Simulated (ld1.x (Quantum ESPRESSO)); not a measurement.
# An ultrasoft potential for Au, from input to tests

Task: generate the file, and judge it by its errors in other configurations, its logarithmic derivatives, its ghosts and its cutoff.

The numbers are computed with ld1.x (Quantum ESPRESSO) 7.5 (PBEsol, scalar-relativistic, spin-unpolarised reference atom).

### Step 1. Settings

Typed settings, in words:

```
element                 : gold (Au, Z = 79)
type                    : ultrasoft
frozen core             : [Kr] 4d10
valence charge          : 33
reference configuration : 4f14 5s2 5p6 5d10 6s1 6p0
partial waves           : 5s (bound): rcut 1.25, rcutus 1.65 bohr; 6s (bound): rcut 1.25, rcutus 1.65 bohr; 5p (bound): rcut 1.90, rcutus 2.20 bohr; 6p (bound, empty): rcut 1.90, rcutus 2.20 bohr; 5d (bound): rcut 1.25, rcutus 1.70 bohr; 5d channel at 3.55 Ry: rcut 1.25, rcutus 1.70 bohr; 4f (bound): rcut 0.75, rcutus 0.85 bohr; 4f channel at -4.35 Ry: rcut 0.75, rcutus 0.85 bohr
local potential         : all-electron potential smoothed inside 1.60 bohr (lloc = -1)
core correction         : not asked for
augmentation charge     : PSQ, inside the norm-conserving radii
```

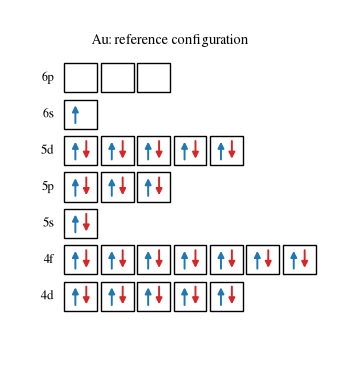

The outer shells as boxes. The arrows follow Hund's rule for the drawing; the calculation itself is spin-unpolarised.

The nodes and maxima of the atom's own shells, from an earlier all-electron run, set the scale for the radii.

All-electron outer shells of the reference configuration (PBEsol, scalar-relativistic, ld1.x):

```csv
shell,level (eV),outermost node (bohr),outermost maximum (bohr)
4p,-546.00,0.22,0.40
4d,-325.75,0.20,0.41
5s,-108.44,0.48,0.84
4f,-81.19,–,0.37
5p,-59.80,0.52,0.96
5d,-6.90,0.56,1.21
6s,-5.80,1.11,2.32
6p,-0.70,1.32,3.55
```

### Step 2. Generating the potential

Au.in

```
 &input
   title='Au', zed=79., rel=1, dft='PBESOL', iswitch=3,
   config='[Xe] 4f14 5d10 6s1 6p0',
   nld=4, rlderiv=2.40, eminld=-10.0, emaxld=5.0, deld=0.04
 /
 &inputp
   pseudotype=3, tm=.true., lloc=-1, rcloc=1.60,
   nlcc=.false.,
   which_augfun='PSQ', rmatch_augfun_nc=.true.,
   file_pseudopw='Au.UPF', file_wfcaegen='ae.wfc', file_wfcncgen='nc.wfc', file_beta='beta', file_chi='chi', file_wfcusgen='us.wfc'
 /
8
5S  1  0   2.00   0.00  1.25  1.65  0.0
6S  2  0   1.00   0.00  1.25  1.65  0.0
5P  2  1   6.00   0.00  1.90  2.20  0.0
6P  3  1   0.00   0.00  1.90  2.20  0.0
5D  3  2  10.00   0.00  1.25  1.70  0.0
5D  3  2   0.00   3.55  1.25  1.70  0.0
4F  4  3  14.00   0.00  0.75  0.85  0.0
4F  4  3   0.00  -4.35  0.75  0.85  0.0
 &test
   configts(1)='4f14 5s2 5p6 5d10 6s1 6p0'
 /
```

Launch:

```bash
$ ld1.x < Au.in > Au.out
```

What the program wrote to Au.out (without the banner and most projector matrices):

```text
     Program LD1 v.7.5
     --------------------------- All-electron run ----------------------------

     Au
     scalar relativistic calculation

     atomic number is 79.00
     dft =PBESOL   lsd =0 sic =0 latt =0  beta=0.20 tr2=1.0E-14
     Exchange-correlation= PBESOL
                           (   1   4  10   8   0   0   0)
     mesh =1279 r(mesh) = 100.03820 a.u. xmin = -7.00 dx = 0.01250
     1 Ry =  13.60569312 eV, c = 137.03599908

     n l     nl                  e(Ry)          e(Ha)          e(eV)
     1 0     1S 1( 2.00)     -5935.7576     -2967.8788    -80760.0967
     2 0     2S 1( 2.00)     -1047.3077      -523.6538    -14249.3469
     2 1     2P 1( 6.00)      -905.3791      -452.6896    -12318.3104
     3 0     3S 1( 2.00)      -247.1762      -123.5881     -3363.0041
     3 1     3P 1( 6.00)      -206.0203      -103.0101     -2803.0489
     4 0     4S 1( 2.00)       -53.6236       -26.8118      -729.5858
     4 1     4P 1( 6.00)       -40.1299       -20.0650      -545.9954
     3 2     3D 1(10.00)      -162.0761       -81.0381     -2205.1580
     5 0     5S 1( 2.00)        -7.9699        -3.9850      -108.4366
     5 1     5P 1( 6.00)        -4.3955        -2.1978       -59.8042
     4 2     4D 1(10.00)       -23.9421       -11.9710      -325.7487
     4 3     4F 1(14.00)        -5.9675        -2.9838       -81.1921
     5 2     5D 1(10.00)        -0.5072        -0.2536        -6.9013
     6 0     6S 1( 1.00)        -0.4263        -0.2131        -5.7999
     6 1     6P 1( 0.00)        -0.0516        -0.0258        -0.7020

     final scf error:  5.2E-15 reached in  36 iterations

     Etot =  -38013.230814 Ry,  -19006.615407 Ha, -517196.353070 eV

     Ekin =   42540.318734 Ry,   21270.159367 Ha,  578790.522046 eV
     Encl =  -94610.850843 Ry,  -47305.425422 Ha,-1287246.202682 eV
     Eh   =   14771.373626 Ry,    7385.686813 Ha,  200974.776560 eV
     Exc  =    -714.072330 Ry,    -357.036165 Ha,   -9715.448995 eV

     normalization and overlap integrals

     s(1S/1S) =  1.000000  <r> =   0.0169  <r2> =    0.0004  r(max) =   0.0104
     s(2S/2S) =  1.000000  <r> =   0.0711  <r2> =    0.0060  r(max) =   0.0604
     s(2P/2P) =  1.000000  <r> =   0.0643  <r2> =    0.0050  r(max) =   0.0501
     s(3S/3S) =  1.000000  <r> =   0.1839  <r2> =    0.0387  r(max) =   0.1704
     s(3P/3P) =  1.000000  <r> =   0.1852  <r2> =    0.0398  r(max) =   0.1683
     s(4S/4S) =  1.000000  <r> =   0.4071  <r2> =    0.1870  r(max) =   0.3841
     s(4P/4P) =  1.000000  <r> =   0.4337  <r2> =    0.2138  r(max) =   0.4038
     s(3D/3D) =  1.000000  <r> =   0.1677  <r2> =    0.0329  r(max) =   0.1378
     s(5S/5S) =  1.000000  <r> =   0.9266  <r2> =    0.9637  r(max) =   0.8441
     s(5P/5P) =  1.000000  <r> =   1.0729  <r2> =    1.3036  r(max) =   0.9565
     s(4D/4D) =  1.000000  <r> =   0.4585  <r2> =    0.2429  r(max) =   0.4088
     s(4F/4F) =  1.000000  <r> =   0.4987  <r2> =    0.3016  r(max) =   0.3746
     s(5D/5D) =  1.000000  <r> =   1.6192  <r2> =    3.1812  r(max) =   1.2129
     s(6S/6S) =  1.000000  <r> =   2.8452  <r2> =    9.3488  r(max) =   2.3234
     s(6P/6P) =  1.000000  <r> =   5.0741  <r2> =   31.6865  r(max) =   3.5539

     ------------------------ End of All-electron run ------------------------

     --------------------- Generating US pseudopotential ---------------------

      Generating local potential from pseudized AE potential:
      Matching radius rcloc =   1.6000

      Local pseudo, rcloc= 1.617 Estimated cut-off energy=     9.78 Ry
      Wfc-us  5S rcutus= 1.658  Estimated cut-off energy=    20.83 Ry
      Wfc-us  6S rcutus= 1.658  Estimated cut-off energy=    42.17 Ry
      Wfc-us  5P rcutus= 2.183  Estimated cut-off energy=    18.85 Ry
      Wfc-us  6P rcutus= 2.183  Estimated cut-off energy=    14.28 Ry
      Wfc-us  5D rcutus= 1.700  Estimated cut-off energy=    39.86 Ry
      Wfc-us  5D rcutus= 1.700  Estimated cut-off energy=    67.89 Ry
      Wfc-us  4F rcutus= 0.844  Estimated cut-off energy=   226.84 Ry
      Wfc-us  4F rcutus= 0.844  Estimated cut-off energy=   257.22 Ry

     Q pseudized with Bessel functions
     Expected ecutrho=    1066.3058 due to l1=  3   l2=  3

     ------------------- End of pseudopotential generation -------------------

     [... the all-electron block is printed once more ...]


     Computing logarithmic derivative in   2.39725
     Computing logarithmic derivative in   2.39725
     Computing the partial wave expansion
     R is outside the sphere for l=    0 j= 0.00
     R is outside the sphere for l=    0 j= 0.00
     R is outside the sphere for l=    1 j= 0.00
     R is outside the sphere for l=    1 j= 0.00
     R is outside the sphere for l=    2 j= 0.00
     R is outside the sphere for l=    2 j= 0.00
     R is outside the sphere for l=    3 j= 0.00
     R is outside the sphere for l=    3 j= 0.00

     ---------------------- Testing the pseudopotential ----------------------

     Au
     scalar relativistic calculation

     atomic number is 79.00   valence charge is 33.00
     dft =PBESOL   lsd =0 sic =0 latt =0  beta=0.20 tr2=1.0E-14
     mesh =1279 r(mesh) = 100.03820 xmin = -7.00 dx = 0.01250

     n l     nl             e AE (Ry)        e PS (Ry)    De AE-PS (Ry)
     4 3     4F   1(14.00)       -5.96751       -5.96743       -0.00008
     1 0     5S   1( 2.00)       -7.96994       -7.96990       -0.00004
     2 1     5P   1( 6.00)       -4.39553       -4.39549       -0.00004
     3 2     5D   1(10.00)       -0.50724       -0.50723       -0.00001
     2 0     6S   1( 1.00)       -0.42628       -0.42628       -0.00001
     3 1     6P   1( 0.00)       -0.05160       -0.05160       -0.00000

     eps = 2.0E-15  iter =  6

     Etot =  -38013.230814 Ry,  -19006.615407 Ha, -517196.353070 eV
     Etotps = -1154.778282 Ry,    -577.389141 Ha,  -15711.558933 eV

     Ekin =     314.415762 Ry,     157.207881 Ha,    4277.844371 eV
     Encl =   -2380.665718 Ry,   -1190.332859 Ha,  -32390.607194 eV
     Ehrt =    1047.347654 Ry,     523.673827 Ha,   14249.890773 eV
     Ecxc =     -75.686729 Ry,     -37.843364 Ha,   -1029.770403 eV
     Epseu=     -60.189251 Ry,     -30.094626 Ha,    -818.916480 eV

     ---------------------- End of pseudopotential test ----------------------
```

Wall time 2.9 s (1 thread of Neoverse-V1, shared host). This counts the later configuration tests of the new file too.

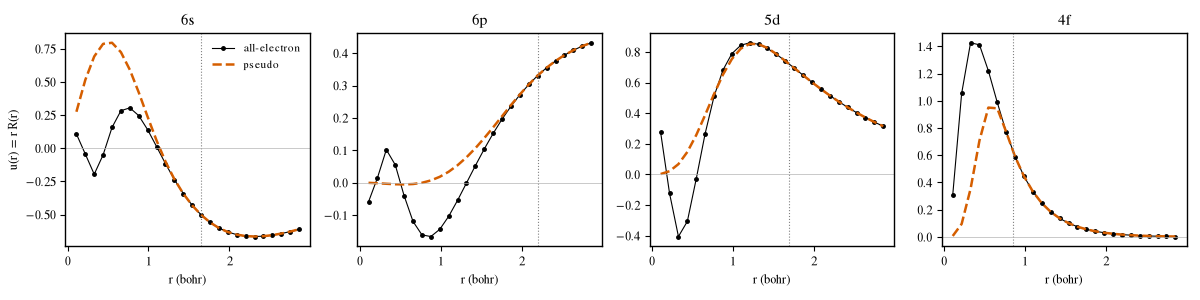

Bound waves of the atom and their pseudo partners (6s, 6p, 5d, 4f), with the matching radii dotted. The curves join 26 sampled radii, too few to resolve the innermost nodes.

### Step 3. Configuration tests

Au.test.in

```
 &input
   title='Au', zed=79., rel=1, dft='PBESOL', iswitch=2,
   config='[Xe] 4f14 5d10 6s1 6p0'
 /
 &test
   file_pseudo='Au.UPF', nconf=8,
   configts(1)='4f14 5s2 5p6 5d10 6s1 6p0',
   configts(2)='4f14 5s2 5p6 5d10 6s0 6p0',
   configts(3)='4f14 5s2 5p6 5d9 6s0 6p0',
   configts(4)='4f14 5s2 5p6 5d8 6s0 6p0',
   configts(5)='4f14 5s1 5p6 5d10 6s1 6p0',
   configts(6)='4f14 5s2 5p6 5d9 6s2 6p0',
   configts(7)='4f14 5s2 5p6 5d10 6s0 6p1',
   configts(8)='4f14 5s2 5p6 5d7 6s0 6p0'
 /
```

Launch:

```bash
$ ld1.x < Au.test.in > Au.test.out
```

Au.test.out, the pseudopotential blocks, each with the warnings that came before it:

```text
     ---------------------- Testing the pseudopotential ----------------------

     Au
     scalar relativistic calculation

     atomic number is 79.00   valence charge is 33.00
     dft =PBESOL   lsd =0 sic =0 latt =0  beta=0.20 tr2=1.0E-14
     mesh =1279 r(mesh) = 100.03820 xmin = -7.00 dx = 0.01250

     n l     nl             e AE (Ry)        e PS (Ry)    De AE-PS (Ry)
     4 3     4F   1(14.00)       -5.96751       -5.96743       -0.00008
     1 0     5S   1( 2.00)       -7.96994       -7.96990       -0.00004
     2 1     5P   1( 6.00)       -4.39553       -4.39549       -0.00004
     3 2     5D   1(10.00)       -0.50724       -0.50723       -0.00001
     2 0     6S   1( 1.00)       -0.42628       -0.42628       -0.00001
     3 1     6P   1( 0.00)       -0.05160       -0.05160       -0.00000

     eps = 6.3E-15  iter =  6

     Etot =  -38013.230814 Ry,  -19006.615407 Ha, -517196.353070 eV
     Etotps = -1154.778284 Ry,    -577.389142 Ha,  -15711.558958 eV

     Ekin =     314.415760 Ry,     157.207880 Ha,    4277.844348 eV
     Encl =   -2380.665720 Ry,   -1190.332860 Ha,  -32390.607211 eV
     Ehrt =    1047.347655 Ry,     523.673827 Ha,   14249.890787 eV
     Ecxc =     -75.686729 Ry,     -37.843364 Ha,   -1029.770404 eV
     Epseu=     -60.189251 Ry,     -30.094625 Ha,    -818.916477 eV

     ---------------------- End of pseudopotential test ----------------------

     Warning: n=4, l=3 expected 0 nodes, found 1
     ---------------------- Testing the pseudopotential ----------------------

     Au
     [...]
     n l     nl             e AE (Ry)        e PS (Ry)    De AE-PS (Ry)
     4 3     4F   1(14.00)       -6.58943       -6.60938        0.01995  !
     1 0     5S   1( 2.00)       -8.59552       -8.59786        0.00235
     2 1     5P   1( 6.00)       -5.02497       -5.02881        0.00384
     3 2     5D   1(10.00)       -1.12868       -1.12775       -0.00092
     2 0     6S   1( 0.00)       -0.97196       -0.97287        0.00091
     3 1     6P   1( 0.00)       -0.48608       -0.48673        0.00065

     eps = 4.6E-15  iter = 11

     Etot =  -38012.537066 Ry,  -19006.268533 Ha, -517186.914144 eV
     Etotps = -1154.083863 Ry,    -577.041931 Ha,  -15702.110874 eV
     dEtot_ae =       0.693748 Ry
     dEtot_ps =       0.694421 Ry,   Delta E=      -0.000673 Ry

     [...]
     ---------------------- End of pseudopotential test ----------------------

     ---------------------- Testing the pseudopotential ----------------------

     Au
     [...]
     n l     nl             e AE (Ry)        e PS (Ry)    De AE-PS (Ry)
     4 3     4F   1(14.00)       -7.56358       -7.55422       -0.00936  !
     1 0     5S   1( 2.00)       -9.56027       -9.56283        0.00256
     2 1     5P   1( 6.00)       -5.97702       -5.97815        0.00112
     3 2     5D   1( 9.00)       -2.01124       -2.01400        0.00277
     2 0     6S   1( 0.00)       -1.67248       -1.67256        0.00008
     3 1     6P   1( 0.00)       -1.06545       -1.06600        0.00055

     eps = 9.8E-15  iter = 13

     Etot =  -38010.976112 Ry,  -19005.488056 Ha, -517165.676280 eV
     Etotps = -1152.522012 Ry,    -576.261006 Ha,  -15680.860813 eV
     dEtot_ae =       2.254702 Ry
     dEtot_ps =       2.256272 Ry,   Delta E=      -0.001570 Ry

     [...]
     ---------------------- End of pseudopotential test ----------------------

     Warning: n=2, l=1 expected 0 nodes, found 1
     ---------------------- Testing the pseudopotential ----------------------

     Au
     [...]
     n l     nl             e AE (Ry)        e PS (Ry)    De AE-PS (Ry)
     4 3     4F   1(14.00)       -8.65837       -8.60821       -0.05016  !
     1 0     5S   1( 2.00)      -10.63652      -10.64017        0.00365
     2 1     5P   1( 6.00)       -7.03417       -7.03320       -0.00097
     3 2     5D   1( 8.00)       -2.98828       -2.99717        0.00889  !
     2 0     6S   1( 0.00)       -2.44354       -2.44310       -0.00045
     3 1     6P   1( 0.00)       -1.72646       -1.72878        0.00232

     eps = 3.8E-15  iter = 15

     Etot =  -38008.483989 Ry,  -19004.241994 Ha, -517131.769223 eV
     Etotps = -1150.023669 Ry,    -575.011834 Ha,  -15646.869122 eV
     dEtot_ae =       4.746825 Ry
     dEtot_ps =       4.754615 Ry,   Delta E=      -0.007790 Ry

     [...]
     ---------------------- End of pseudopotential test ----------------------

     ---------------------- Testing the pseudopotential ----------------------

     Au
     [...]
     n l     nl             e AE (Ry)        e PS (Ry)    De AE-PS (Ry)
     4 3     4F   1(14.00)       -7.13274       -7.14511        0.01236  !
     1 0     5S   1( 1.00)       -9.02384       -9.03782        0.01398  !
     2 1     5P   1( 6.00)       -5.40154       -5.43418        0.03264  !
     3 2     5D   1(10.00)       -1.38058       -1.37962       -0.00096
     2 0     6S   1( 1.00)       -1.06936       -1.07161        0.00224
     3 1     6P   1( 0.00)       -0.54024       -0.54634        0.00610  !

     eps = 2.9E-15  iter = 25

     Etot =  -38004.755513 Ry,  -19002.377757 Ha, -517081.040726 eV
     Etotps = -1146.289586 Ry,    -573.144793 Ha,  -15596.064343 eV
     dEtot_ae =       8.475301 Ry
     dEtot_ps =       8.488698 Ry,   Delta E=      -0.013397 Ry

     [...]
     ---------------------- End of pseudopotential test ----------------------

     ---------------------- Testing the pseudopotential ----------------------

     Au
     [...]
     n l     nl             e AE (Ry)        e PS (Ry)    De AE-PS (Ry)
     4 3     4F   1(14.00)       -6.19051       -6.14858       -0.04193  !
     1 0     5S   1( 2.00)       -8.18425       -8.18236       -0.00189
     2 1     5P   1( 6.00)       -4.59740       -4.59141       -0.00599  !
     3 2     5D   1( 9.00)       -0.65941       -0.66355        0.00414
     2 0     6S   1( 2.00)       -0.49323       -0.49208       -0.00115
     3 1     6P   1( 0.00)       -0.07741       -0.07686       -0.00055

     eps = 6.3E-15  iter = 16

     Etot =  -38013.107863 Ry,  -19006.553931 Ha, -517194.680231 eV
     Etotps = -1154.653085 Ry,    -577.326542 Ha,  -15709.855536 eV
     dEtot_ae =       0.122951 Ry
     dEtot_ps =       0.125199 Ry,   Delta E=      -0.002248 Ry

     [...]
     ---------------------- End of pseudopotential test ----------------------

     ---------------------- Testing the pseudopotential ----------------------

     Au
     [...]
     n l     nl             e AE (Ry)        e PS (Ry)    De AE-PS (Ry)
     4 3     4F   1(14.00)       -6.12695       -6.13124        0.00429
     1 0     5S   1( 2.00)       -8.13164       -8.13088       -0.00076
     2 1     5P   1( 6.00)       -4.55917       -4.55902       -0.00015
     3 2     5D   1(10.00)       -0.66373       -0.66326       -0.00047
     2 0     6S   1( 0.00)       -0.54287       -0.54322        0.00035
     3 1     6P   1( 1.00)       -0.13269       -0.13273        0.00005

     eps = 4.7E-15  iter = 12

     Etot =  -38012.838304 Ry,  -19006.419152 Ha, -517191.012703 eV
     Etotps = -1154.385500 Ry,    -577.192750 Ha,  -15706.214855 eV
     dEtot_ae =       0.392510 Ry
     dEtot_ps =       0.392784 Ry,   Delta E=      -0.000275 Ry

     [...]
     ---------------------- End of pseudopotential test ----------------------

     ---------------------- Testing the pseudopotential ----------------------

     Au
     [...]
     n l     nl             e AE (Ry)        e PS (Ry)    De AE-PS (Ry)
     4 3     4F   1(14.00)       -9.85463       -9.75226       -0.10237  !
     1 0     5S   1( 2.00)      -11.80395      -11.80827        0.00432
     2 1     5P   1( 6.00)       -8.17651       -8.17329       -0.00321
     3 2     5D   1( 7.00)       -4.04343       -4.05956        0.01613  !
     2 0     6S   1( 0.00)       -3.27381       -3.27298       -0.00084
     3 1     6P   1( 0.00)       -2.45371       -2.46185        0.00813  !

     eps = 1.3E-15  iter = 14

     Etot =  -38004.975084 Ry,  -19002.487542 Ha, -517084.028135 eV
     Etotps = -1146.501332 Ry,    -573.250666 Ha,  -15598.945294 eV
     dEtot_ae =       8.255730 Ry
     dEtot_ps =       8.276952 Ry,   Delta E=      -0.021221 Ry

     [...]
     ---------------------- End of pseudopotential test ----------------------
```

Excitation and ionisation energies from 4f14 5s2 5p6 5d10 6s1 6p0, with the error of the potential. A star marks tests that logged a warning.

| valence configuration | charge | ΔE all-electron (eV) | error AE − PS (meV) |
| --- | --- | --- | --- |
| 4f14 5s2 5p6 5d10 6s0 6p0 * | +1 | 9.439 | -9.2 |
| 4f14 5s2 5p6 5d9 6s0 6p0 | +2 | 30.677 | -21 |
| 4f14 5s2 5p6 5d8 6s0 6p0 * | +3 | 64.584 | -106 |
| 4f14 5s1 5p6 5d10 6s1 6p0 | +1 | 115.312 | -182 |
| 4f14 5s2 5p6 5d9 6s2 6p0 | 0 | 1.673 | -31 |
| 4f14 5s2 5p6 5d10 6s0 6p1 | 0 | 5.340 | -3.7 |
| 4f14 5s2 5p6 5d7 6s0 6p0 | +4 | 112.325 | -289 |

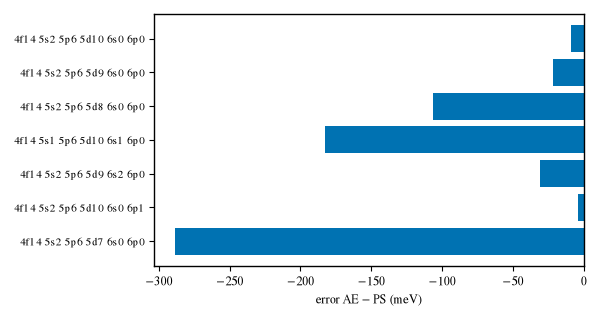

Error of the potential in each test configuration.

### Step 4. Logarithmic derivatives

Taken from the files of the generation run. The phase is arctan(r·u′/u) with u = r·R, unwrapped, with energies in Ry. A pole is an energy at which the radial function vanishes at the test radius. The pseudo phase is shifted by a multiple of π to meet the all-electron one at the reference energy. Levels narrower than the energy grid can be missing from the poles. Left out: d, where the overlap operator is not positive , so their phases aren't trusted. The last column is the largest difference on the grid between −1 and +1 Ry.

```tsv
channel	radius (bohr)	reference (Ry)	poles AE	poles PS	window around the reference with phases within 0.05 rad (Ry)	largest difference near zero (rad)
s	2.40	-0.43	-7.95, 2.43	-7.95, 2.43	the whole range	0.000
p	2.40	-0.05	-4.33, 4.47	-4.33, 3.92	below 4.4	0.012
f	2.40	-5.97	-5.98, 4.38	-5.98, 4.45	the whole range	0.001
```

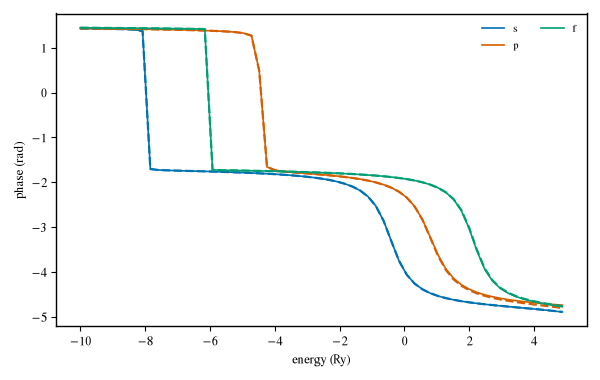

Phases by channel: all-electron solid, pseudo dashed.

### Step 5. Plane-wave convergence, by spherical Bessel functions

A separate test, outside the generator: the pseudo-atom's Hamiltonian at the reference potential is diagonalised in spherical Bessel functions j_l(qr) that vanish at 20 bohr, with q² up to the cutoff.

No cutoffs are read. The overlap operator is not positive in d (lowest eigenvalue -25.165), so the test is not defined there. The ghost test is not conclusive.

### Step 6. What came out

| quantity | value |
| --- | --- |
| cutoffs | not determined |
| bound ghosts | not determined |
| largest test error (AE − PS) | -289 meV, for 4f14 5s2 5p6 5d7 6s0 6p0 |
| largest phase difference near zero energy, channels read | 0.012 rad |
| lowest eigenvalue of the overlap (Bessel basis) | -25.165 (d) |
| density cutoff estimated by the generator | 1066 Ry |

**Reading.** The overlap operator is not positive definite in d, so a plane-wave run would break down once the basis is large enough. The worst unpolarised test, 4f14 5s2 5p6 5d7 6s0 6p0, is off by 289 meV on 112.3 eV; by total energies transferability rates as fair for so large an energy. That test lies far up in energy; among those under 40 eV, nearer to bonding, the largest error is 31 meV. No cutoffs are read. Ghosts could not be judged. Near zero energy the phases of the channels with partial waves that could be evaluated agree within 0.012 rad.
